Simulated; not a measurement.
# Run report: Si2H7ClO, molecular dynamics (part 1 of 5)

Si2H7ClO, computed with RKS CAM-B3LYP/6-31G*.

It belongs to a series of runs on one base structure; here: dynamics from the highest image of the converged band. Figures and captions count atoms from 1; the log counts them from 0 in places.

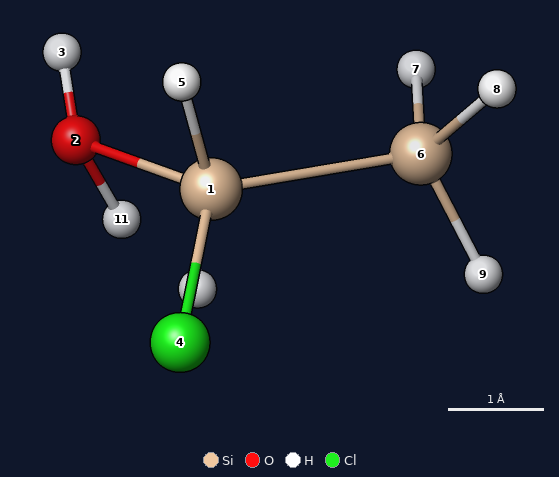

Figure 1. The starting structure (ball-and-stick view, seen at a tilt; atoms are numbered from 1 in the order of the input).

## The input
```yaml
crystal:
  periodic: [false, false, false]
  atoms:
    - { symbol: Si, position_ang: [0.12285, -0.215016, 0.084275] }
    - { symbol: O, position_ang: [0.228815, -0.07889, 1.931342] }
    - { symbol: H, position_ang: [-0.556761, 0.057923, 2.493725] }
    - { symbol: Cl, position_ang: [1.754859, 0.49434, -0.998285] }
    - { symbol: H, position_ang: [-0.748887, 1.001542, 0.054356] }
    - { symbol: Si, position_ang: [-1.154358, -1.886571, -0.929798] }
    - { symbol: H, position_ang: [-1.967784, -2.526377, 0.143103] }
    - { symbol: H, position_ang: [-2.086548, -1.345226, -1.952452] }
    - { symbol: H, position_ang: [-0.28798, -2.924489, -1.538348] }
    - { symbol: H, position_ang: [1.105624, -1.518037, 0.762202] }
    - { symbol: H, position_ang: [0.768472, -1.0771, 1.736583] }
basis:
  gaussian: { orbitals: "6-31G*" }
hamiltonian:
  xc: cam_b3lyp
md:
  timestep: 0.5
  n_steps: 200
  ensemble: nve
  temperature: 100.0
  initial_velocities: maxwell_boltzmann
  seed: 4409
```

Command:
```bash
dft run input.yaml --threads 2 --pin off --max-ram 3072MiB --backend cpu --events-out ev --progress --plain --runs-dir out
```

## What the program printed
```
Engine: dft, aarch64-unknown-linux-gnu
Functional definition: CAM-B3LYP
  parameter alpha = 0.19
  parameter beta = 0.46
  parameter omega = 0.33/bohr
  parameter ac = 0.81
  exchange = (1 - alpha - beta)*b88_x + beta*b88_x_sr(omega) + alpha*exact_x + beta*exact_x_lr(omega)
  correlation = (1 - ac)*vwn5_c + ac*lyp_c
911 factors; integrals over basis functions are off by at most 5.0e-4 eV
336 factors; integrals over basis functions are off by at most 7.4e-7 eV
mean field evaluation 1: about -30433.5844 eV, gradient 3.8e1 eV
mean field evaluation 2: about -30431.9365 eV, gradient 5.0e1 eV
mean field evaluation 4: about -30436.1713 eV, gradient 1.1e0 eV
mean field evaluation 8: about -30436.1917 eV, gradient 1.2e-2 eV
mean field -30436.19173519 eV, -1118.5094158765 hartree, gradient 3.1e-5 eV, S^2 0.000000; 0 other end points of the search recorded, 0 dependent functions left out
the calculation of the forces begins
reference -30436.19186457 eV, -1118.5094206312 hartree; 30, 30 occupied and 56, 56 virtual orbitals, 911 factors
md step     0: t =     0.00 fs  T =   100.0 K  F+E_penalty+E_count = -30436.19173519 eV  E_kin = 0.116334 eV  conserved = -30436.07540119 eV  (25 SCF iters)
these checks for a lower state are left out or cut short: starts, cluster_reference, orbital_swaps, neighbouring_geometries, increment
911 factors; integrals over basis functions are off by at most 5.0e-4 eV
336 factors; integrals over basis functions are off by at most 7.4e-7 eV
mean field evaluation 16: about -30436.1722 eV, gradient 5.1e-1 eV
mean field -30436.19028213 eV, -1118.5093624775 hartree, gradient 1.5e-5 eV, S^2 0.000000; 0 other end points of the search recorded, 0 dependent functions left out
the calculation of the forces begins
reference -30436.19041150 eV, -1118.5093672317 hartree; 30, 30 occupied and 56, 56 virtual orbitals, 911 factors
md step     1: t =     0.50 fs  T =    98.8 K  F+E_penalty+E_count = -30436.19028213 eV  E_kin = 0.114906 eV  conserved = -30436.07537658 eV  (25 SCF iters)
[... from here on the SCF iterations and repeated set-up lines of each step are left out, up to the last step ...]
md step     2: t =     1.00 fs  T =    95.4 K  F+E_penalty+E_count = -30436.18627370 eV  E_kin = 0.110959 eV  conserved = -30436.07531519 eV  (25 SCF iters)
md step     3: t =     1.50 fs  T =    90.6 K  F+E_penalty+E_count = -30436.18066598 eV  E_kin = 0.105436 eV  conserved = -30436.07523039 eV  (25 SCF iters)
md step     4: t =     2.00 fs  T =    85.7 K  F+E_penalty+E_count = -30436.17478679 eV  E_kin = 0.099648 eV  conserved = -30436.07513902 eV  (25 SCF iters)
md step     5: t =     2.50 fs  T =    81.7 K  F+E_penalty+E_count = -30436.17007109 eV  E_kin = 0.095014 eV  conserved = -30436.07505678 eV  (25 SCF iters)
md step     6: t =     3.00 fs  T =    79.8 K  F+E_penalty+E_count = -30436.16781715 eV  E_kin = 0.092824 eV  conserved = -30436.07499310 eV  (25 SCF iters)
md step     7: t =     3.50 fs  T =    80.9 K  F+E_penalty+E_count = -30436.16903429 eV  E_kin = 0.094084 eV  conserved = -30436.07494990 eV  (25 SCF iters)
md step     8: t =     4.00 fs  T =    85.5 K  F+E_penalty+E_count = -30436.17441720 eV  E_kin = 0.099497 eV  conserved = -30436.07492056 eV  (25 SCF iters)
md step     9: t =     4.50 fs  T =    94.2 K  F+E_penalty+E_count = -30436.18445177 eV  E_kin = 0.109559 eV  conserved = -30436.07489276 eV  (30 SCF iters)
md step    10: t =     5.00 fs  T =   107.2 K  F+E_penalty+E_count = -30436.19960863 eV  E_kin = 0.124754 eV  conserved = -30436.07485448 eV  (29 SCF iters)
md step    11: t =     5.50 fs  T =   125.3 K  F+E_penalty+E_count = -30436.22054246 eV  E_kin = 0.145744 eV  conserved = -30436.07479891 eV  (29 SCF iters)
md step    12: t =     6.00 fs  T =   149.1 K  F+E_penalty+E_count = -30436.24820669 eV  E_kin = 0.173475 eV  conserved = -30436.07473194 eV  (29 SCF iters)
md step    13: t =     6.50 fs  T =   179.8 K  F+E_penalty+E_count = -30436.28379076 eV  E_kin = 0.209114 eV  conserved = -30436.07467708 eV  (29 SCF iters)
md step    14: t =     7.00 fs  T =   218.1 K  F+E_penalty+E_count = -30436.32840855 eV  E_kin = 0.253728 eV  conserved = -30436.07468009 eV  (29 SCF iters)
md step    15: t =     7.50 fs  T =   264.5 K  F+E_penalty+E_count = -30436.38247699 eV  E_kin = 0.307664 eV  conserved = -30436.07481314 eV  (29 SCF iters)
md step    16: t =     8.00 fs  T =   317.7 K  F+E_penalty+E_count = -30436.44476657 eV  E_kin = 0.369606 eV  conserved = -30436.07516050 eV  (29 SCF iters)
md step    17: t =     8.50 fs  T =   374.5 K  F+E_penalty+E_count = -30436.51137599 eV  E_kin = 0.435621 eV  conserved = -30436.07575533 eV  (29 SCF iters)
md step    18: t =     9.00 fs  T =   429.1 K  F+E_penalty+E_count = -30436.57562400 eV  E_kin = 0.499194 eV  conserved = -30436.07642978 eV  (26 SCF iters)
md step    19: t =     9.50 fs  T =   476.4 K  F+E_penalty+E_count = -30436.63093577 eV  E_kin = 0.554263 eV  conserved = -30436.07667270 eV  (29 SCF iters)
md step    20: t =    10.00 fs  T =   517.8 K  F+E_penalty+E_count = -30436.67823653 eV  E_kin = 0.602362 eV  conserved = -30436.07587440 eV  (29 SCF iters)
md step    21: t =    10.50 fs  T =   566.5 K  F+E_penalty+E_count = -30436.73337295 eV  E_kin = 0.659078 eV  conserved = -30436.07429540 eV  (29 SCF iters)
md step    22: t =    11.00 fs  T =   642.6 K  F+E_penalty+E_count = -30436.82120162 eV  E_kin = 0.747612 eV  conserved = -30436.07358945 eV  (28 SCF iters)
md step    23: t =    11.50 fs  T =   753.7 K  F+E_penalty+E_count = -30436.95174182 eV  E_kin = 0.876818 eV  conserved = -30436.07492346 eV  (29 SCF iters)
md step    24: t =    12.00 fs  T =   883.3 K  F+E_penalty+E_count = -30437.10474048 eV  E_kin = 1.027636 eV  conserved = -30436.07710488 eV  (30 SCF iters)
md step    25: t =    12.50 fs  T =  1004.1 K  F+E_penalty+E_count = -30437.24639994 eV  E_kin = 1.168120 eV  conserved = -30436.07828006 eV  (29 SCF iters)
md step    26: t =    13.00 fs  T =  1098.9 K  F+E_penalty+E_count = -30437.35636559 eV  E_kin = 1.278339 eV  conserved = -30436.07802611 eV  (29 SCF iters)
md step    27: t =    13.50 fs  T =  1168.0 K  F+E_penalty+E_count = -30437.43578521 eV  E_kin = 1.358784 eV  conserved = -30436.07700155 eV  (29 SCF iters)
md step    28: t =    14.00 fs  T =  1223.1 K  F+E_penalty+E_count = -30437.49874060 eV  E_kin = 1.422829 eV  conserved = -30436.07591193 eV  (29 SCF iters)
md step    29: t =    14.50 fs  T =  1277.6 K  F+E_penalty+E_count = -30437.56145611 eV  E_kin = 1.486303 eV  conserved = -30436.07515276 eV  (29 SCF iters)
md step    30: t =    15.00 fs  T =  1341.6 K  F+E_penalty+E_count = -30437.63558894 eV  E_kin = 1.560691 eV  conserved = -30436.07489837 eV  (29 SCF iters)
md step    31: t =    15.50 fs  T =  1418.1 K  F+E_penalty+E_count = -30437.72501092 eV  E_kin = 1.649775 eV  conserved = -30436.07523607 eV  (29 SCF iters)
md step    32: t =    16.00 fs  T =  1502.7 K  F+E_penalty+E_count = -30437.82432827 eV  E_kin = 1.748142 eV  conserved = -30436.07618637 eV  (29 SCF iters)
md step    33: t =    16.50 fs  T =  1582.8 K  F+E_penalty+E_count = -30437.91891378 eV  E_kin = 1.841343 eV  conserved = -30436.07757068 eV  (29 SCF iters)
md step    34: t =    17.00 fs  T =  1641.6 K  F+E_penalty+E_count = -30437.98847625 eV  E_kin = 1.909723 eV  conserved = -30436.07875304 eV  (29 SCF iters)
md step    35: t =    17.50 fs  T =  1666.8 K  F+E_penalty+E_count = -30438.01764238 eV  E_kin = 1.939065 eV  conserved = -30436.07857764 eV  (29 SCF iters)
md step    36: t =    18.00 fs  T =  1664.6 K  F+E_penalty+E_count = -30438.01284046 eV  E_kin = 1.936459 eV  conserved = -30436.07638100 eV  (26 SCF iters)
md step    37: t =    18.50 fs  T =  1663.6 K  F+E_penalty+E_count = -30438.00916354 eV  E_kin = 1.935280 eV  conserved = -30436.07388322 eV  (29 SCF iters)
md step    38: t =    19.00 fs  T =  1692.8 K  F+E_penalty+E_count = -30438.04334667 eV  E_kin = 1.969255 eV  conserved = -30436.07409136 eV  (29 SCF iters)
md step    39: t =    19.50 fs  T =  1749.8 K  F+E_penalty+E_count = -30438.11233587 eV  E_kin = 2.035584 eV  conserved = -30436.07675176 eV  (28 SCF iters)
md step    40: t =    20.00 fs  T =  1803.4 K  F+E_penalty+E_count = -30438.17670794 eV  E_kin = 2.097930 eV  conserved = -30436.07877749 eV  (29 SCF iters)
md step    41: t =    20.50 fs  T =  1826.5 K  F+E_penalty+E_count = -30438.20360030 eV  E_kin = 2.124846 eV  conserved = -30436.07875478 eV  (29 SCF iters)
md step    42: t =    21.00 fs  T =  1815.7 K  F+E_penalty+E_count = -30438.18976979 eV  E_kin = 2.112294 eV  conserved = -30436.07747614 eV  (28 SCF iters)
md step    43: t =    21.50 fs  T =  1784.9 K  F+E_penalty+E_count = -30438.15253772 eV  E_kin = 2.076488 eV  conserved = -30436.07605021 eV  (29 SCF iters)
md step    44: t =    22.00 fs  T =  1752.1 K  F+E_penalty+E_count = -30438.11331680 eV  E_kin = 2.038272 eV  conserved = -30436.07504511 eV  (30 SCF iters)
md step    45: t =    22.50 fs  T =  1730.5 K  F+E_penalty+E_count = -30438.08781619 eV  E_kin = 2.013176 eV  conserved = -30436.07464037 eV  (30 SCF iters)
md step    46: t =    23.00 fs  T =  1725.7 K  F+E_penalty+E_count = -30438.08244942 eV  E_kin = 2.007581 eV  conserved = -30436.07486828 eV  (30 SCF iters)
md step    47: t =    23.50 fs  T =  1734.5 K  F+E_penalty+E_count = -30438.09351518 eV  E_kin = 2.017798 eV  conserved = -30436.07571715 eV  (29 SCF iters)
md step    48: t =    24.00 fs  T =  1745.6 K  F+E_penalty+E_count = -30438.10770723 eV  E_kin = 2.030684 eV  conserved = -30436.07702352 eV  (29 SCF iters)
md step    49: t =    24.50 fs  T =  1742.7 K  F+E_penalty+E_count = -30438.10553126 eV  E_kin = 2.027328 eV  conserved = -30436.07820372 eV  (29 SCF iters)
md step    50: t =    25.00 fs  T =  1713.3 K  F+E_penalty+E_count = -30438.07125291 eV  E_kin = 1.993125 eV  conserved = -30436.07812747 eV  (29 SCF iters)
md step    51: t =    25.50 fs  T =  1662.2 K  F+E_penalty+E_count = -30438.00966225 eV  E_kin = 1.933651 eV  conserved = -30436.07601151 eV  (28 SCF iters)
md step    52: t =    26.00 fs  T =  1617.4 K  F+E_penalty+E_count = -30437.95494255 eV  E_kin = 1.881607 eV  conserved = -30436.07333603 eV  (28 SCF iters)
md step    53: t =    26.50 fs  T =  1610.5 K  F+E_penalty+E_count = -30437.94672553 eV  E_kin = 1.873529 eV  conserved = -30436.07319682 eV  (29 SCF iters)
md step    54: t =    27.00 fs  T =  1643.0 K  F+E_penalty+E_count = -30437.98713411 eV  E_kin = 1.911395 eV  conserved = -30436.07573862 eV  (26 SCF iters)
md step    55: t =    27.50 fs  T =  1685.6 K  F+E_penalty+E_count = -30438.03883575 eV  E_kin = 1.960925 eV  conserved = -30436.07791071 eV  (28 SCF iters)
md step    56: t =    28.00 fs  T =  1709.8 K  F+E_penalty+E_count = -30438.06717644 eV  E_kin = 1.989125 eV  conserved = -30436.07805114 eV  (27 SCF iters)
md step    57: t =    28.50 fs  T =  1710.3 K  F+E_penalty+E_count = -30438.06652460 eV  E_kin = 1.989672 eV  conserved = -30436.07685214 eV  (28 SCF iters)
md step    58: t =    29.00 fs  T =  1699.8 K  F+E_penalty+E_count = -30438.05289323 eV  E_kin = 1.977432 eV  conserved = -30436.07546118 eV  (28 SCF iters)
md step    59: t =    29.50 fs  T =  1695.6 K  F+E_penalty+E_count = -30438.04703687 eV  E_kin = 1.972531 eV  conserved = -30436.07450557 eV  (29 SCF iters)
md step    60: t =    30.00 fs  T =  1710.3 K  F+E_penalty+E_count = -30438.06387191 eV  E_kin = 1.989694 eV  conserved = -30436.07417745 eV  (29 SCF iters)
md step    61: t =    30.50 fs  T =  1748.5 K  F+E_penalty+E_count = -30438.10858800 eV  E_kin = 2.034082 eV  conserved = -30436.07450595 eV  (28 SCF iters)
md step    62: t =    31.00 fs  T =  1805.5 K  F+E_penalty+E_count = -30438.17584351 eV  E_kin = 2.100372 eV  conserved = -30436.07547190 eV  (29 SCF iters)
md step    63: t =    31.50 fs  T =  1868.3 K  F+E_penalty+E_count = -30438.25035206 eV  E_kin = 2.173433 eV  conserved = -30436.07691899 eV  (28 SCF iters)
md step    64: t =    32.00 fs  T =  1918.5 K  F+E_penalty+E_count = -30438.31017758 eV  E_kin = 2.231886 eV  conserved = -30436.07829161 eV  (28 SCF iters)
md step    65: t =    32.50 fs  T =  1940.8 K  F+E_penalty+E_count = -30438.33628711 eV  E_kin = 2.257802 eV  conserved = -30436.07848472 eV  (28 SCF iters)
md step    66: t =    33.00 fs  T =  1936.3 K  F+E_penalty+E_count = -30438.32916049 eV  E_kin = 2.252533 eV  conserved = -30436.07662756 eV  (28 SCF iters)
md step    67: t =    33.50 fs  T =  1929.9 K  F+E_penalty+E_count = -30438.31910901 eV  E_kin = 2.245100 eV  conserved = -30436.07400883 eV  (28 SCF iters)
md step    68: t =    34.00 fs  T =  1952.2 K  F+E_penalty+E_count = -30438.34487700 eV  E_kin = 2.271122 eV  conserved = -30436.07375473 eV  (28 SCF iters)
md step    69: t =    34.50 fs  T =  2006.1 K  F+E_penalty+E_count = -30438.41007595 eV  E_kin = 2.333778 eV  conserved = -30436.07629807 eV  (28 SCF iters)
md step    70: t =    35.00 fs  T =  2062.0 K  F+E_penalty+E_count = -30438.47740612 eV  E_kin = 2.398780 eV  conserved = -30436.07862586 eV  (28 SCF iters)
md step    71: t =    35.50 fs  T =  2089.9 K  F+E_penalty+E_count = -30438.51008680 eV  E_kin = 2.431207 eV  conserved = -30436.07887972 eV  (28 SCF iters)
md step    72: t =    36.00 fs  T =  2082.9 K  F+E_penalty+E_count = -30438.50079433 eV  E_kin = 2.423132 eV  conserved = -30436.07766273 eV  (29 SCF iters)
md step    73: t =    36.50 fs  T =  2054.1 K  F+E_penalty+E_count = -30438.46573479 eV  E_kin = 2.389576 eV  conserved = -30436.07615912 eV  (26 SCF iters)
md step    74: t =    37.00 fs  T =  2022.0 K  F+E_penalty+E_count = -30438.42734535 eV  E_kin = 2.352292 eV  conserved = -30436.07505286 eV  (28 SCF iters)
md step    75: t =    37.50 fs  T =  2001.4 K  F+E_penalty+E_count = -30438.40287208 eV  E_kin = 2.328301 eV  conserved = -30436.07457122 eV  (29 SCF iters)
md step    76: t =    38.00 fs  T =  1998.7 K  F+E_penalty+E_count = -30438.39989964 eV  E_kin = 2.325141 eV  conserved = -30436.07475857 eV  (29 SCF iters)
md step    77: t =    38.50 fs  T =  2011.2 K  F+E_penalty+E_count = -30438.41527707 eV  E_kin = 2.339680 eV  conserved = -30436.07559732 eV  (29 SCF iters)
md step    78: t =    39.00 fs  T =  2027.5 K  F+E_penalty+E_count = -30438.43562655 eV  E_kin = 2.358690 eV  conserved = -30436.07693611 eV  (29 SCF iters)
md step    79: t =    39.50 fs  T =  2030.6 K  F+E_penalty+E_count = -30438.44053785 eV  E_kin = 2.362301 eV  conserved = -30436.07823671 eV  (29 SCF iters)
md step    80: t =    40.00 fs  T =  2005.9 K  F+E_penalty+E_count = -30438.41190522 eV  E_kin = 2.333505 eV  conserved = -30436.07839995 eV  (28 SCF iters)
md step    81: t =    40.50 fs  T =  1954.8 K  F+E_penalty+E_count = -30438.35055386 eV  E_kin = 2.274058 eV  conserved = -30436.07649594 eV  (28 SCF iters)
md step    82: t =    41.00 fs  T =  1903.0 K  F+E_penalty+E_count = -30438.28753837 eV  E_kin = 2.213839 eV  conserved = -30436.07369908 eV  (29 SCF iters)
md step    83: t =    41.50 fs  T =  1883.5 K  F+E_penalty+E_count = -30438.26427603 eV  E_kin = 2.191103 eV  conserved = -30436.07317278 eV  (29 SCF iters)
md step    84: t =    42.00 fs  T =  1902.0 K  F+E_penalty+E_count = -30438.28828333 eV  E_kin = 2.212707 eV  conserved = -30436.07557663 eV  (28 SCF iters)
md step    85: t =    42.50 fs  T =  1931.0 K  F+E_penalty+E_count = -30438.32433742 eV  E_kin = 2.246384 eV  conserved = -30436.07795386 eV  (28 SCF iters)
md step    86: t =    43.00 fs  T =  1939.9 K  F+E_penalty+E_count = -30438.33502951 eV  E_kin = 2.256721 eV  conserved = -30436.07830860 eV  (29 SCF iters)
md step    87: t =    43.50 fs  T =  1920.6 K  F+E_penalty+E_count = -30438.31151873 eV  E_kin = 2.234359 eV  conserved = -30436.07716003 eV  (29 SCF iters)
md step    88: t =    44.00 fs  T =  1885.3 K  F+E_penalty+E_count = -30438.26894676 eV  E_kin = 2.193256 eV  conserved = -30436.07569090 eV  (29 SCF iters)
md step    89: t =    44.50 fs  T =  1852.2 K  F+E_penalty+E_count = -30438.22928168 eV  E_kin = 2.154681 eV  conserved = -30436.07460114 eV  (29 SCF iters)
md step    90: t =    45.00 fs  T =  1835.7 K  F+E_penalty+E_count = -30438.20966715 eV  E_kin = 2.135538 eV  conserved = -30436.07412904 eV  (29 SCF iters)
md step    91: t =    45.50 fs  T =  1842.5 K  F+E_penalty+E_count = -30438.21775757 eV  E_kin = 2.143431 eV  conserved = -30436.07432672 eV  (29 SCF iters)
md step    92: t =    46.00 fs  T =  1869.9 K  F+E_penalty+E_count = -30438.25047775 eV  E_kin = 2.175289 eV  conserved = -30436.07518835 eV  (26 SCF iters)
md step    93: t =    46.50 fs  T =  1906.3 K  F+E_penalty+E_count = -30438.29430695 eV  E_kin = 2.217725 eV  conserved = -30436.07658155 eV  (29 SCF iters)
md step    94: t =    47.00 fs  T =  1934.2 K  F+E_penalty+E_count = -30438.32815657 eV  E_kin = 2.250166 eV  conserved = -30436.07799031 eV  (29 SCF iters)
md step    95: t =    47.50 fs  T =  1937.5 K  F+E_penalty+E_count = -30438.33235100 eV  E_kin = 2.254023 eV  conserved = -30436.07832787 eV  (29 SCF iters)
md step    96: t =    48.00 fs  T =  1915.6 K  F+E_penalty+E_count = -30438.30514651 eV  E_kin = 2.228533 eV  conserved = -30436.07661396 eV  (29 SCF iters)
md step    97: t =    48.50 fs  T =  1891.9 K  F+E_penalty+E_count = -30438.27486608 eV  E_kin = 2.200960 eV  conserved = -30436.07390605 eV  (29 SCF iters)
md step    98: t =    49.00 fs  T =  1898.2 K  F+E_penalty+E_count = -30438.28165261 eV  E_kin = 2.208305 eV  conserved = -30436.07334727 eV  (29 SCF iters)
md step    99: t =    49.50 fs  T =  1940.6 K  F+E_penalty+E_count = -30438.33336910 eV  E_kin = 2.257623 eV  conserved = -30436.07574618 eV  (29 SCF iters)
md step   100: t =    50.00 fs  T =  1991.3 K  F+E_penalty+E_count = -30438.39479918 eV  E_kin = 2.316600 eV  conserved = -30436.07819948 eV  (29 SCF iters)
md step   101: t =    50.50 fs  T =  2019.0 K  F+E_penalty+E_count = -30438.42738786 eV  E_kin = 2.348760 eV  conserved = -30436.07862804 eV  (28 SCF iters)
md step   102: t =    51.00 fs  T =  2014.5 K  F+E_penalty+E_count = -30438.42106866 eV  E_kin = 2.343563 eV  conserved = -30436.07750594 eV  (29 SCF iters)
md step   103: t =    51.50 fs  T =  1989.4 K  F+E_penalty+E_count = -30438.39041634 eV  E_kin = 2.314384 eV  conserved = -30436.07603214 eV  (28 SCF iters)
md step   104: t =    52.00 fs  T =  1961.9 K  F+E_penalty+E_count = -30438.35734360 eV  E_kin = 2.282413 eV  conserved = -30436.07493040 eV  (28 SCF iters)
md step   105: t =    52.50 fs  T =  1946.7 K  F+E_penalty+E_count = -30438.33912468 eV  E_kin = 2.264679 eV  conserved = -30436.07444523 eV  (28 SCF iters)
md step   106: t =    53.00 fs  T =  1950.4 K  F+E_penalty+E_count = -30438.34361824 eV  E_kin = 2.268995 eV  conserved = -30436.07462322 eV  (28 SCF iters)
md step   107: t =    53.50 fs  T =  1970.7 K  F+E_penalty+E_count = -30438.36807661 eV  E_kin = 2.292621 eV  conserved = -30436.07545567 eV  (28 SCF iters)
md step   108: t =    54.00 fs  T =  1996.5 K  F+E_penalty+E_count = -30438.39946508 eV  E_kin = 2.322651 eV  conserved = -30436.07681425 eV  (28 SCF iters)
md step   109: t =    54.50 fs  T =  2010.6 K  F+E_penalty+E_count = -30438.41724313 eV  E_kin = 2.339041 eV  conserved = -30436.07820184 eV  (29 SCF iters)
md step   110: t =    55.00 fs  T =  1997.3 K  F+E_penalty+E_count = -30438.40205638 eV  E_kin = 2.323504 eV  conserved = -30436.07855272 eV  (29 SCF iters)
md step   111: t =    55.50 fs  T =  1955.7 K  F+E_penalty+E_count = -30438.35200436 eV  E_kin = 2.275141 eV  conserved = -30436.07686378 eV  (25 SCF iters)
```

Cost: the CAM-B3LYP/6-31G* dynamics run behind this (11 atoms in its input) needed 8.2 min of wall time on 2 threads of Arm Neoverse V2, with a peak memory of 0.21 GiB. The host was shared, and the program was a development build.
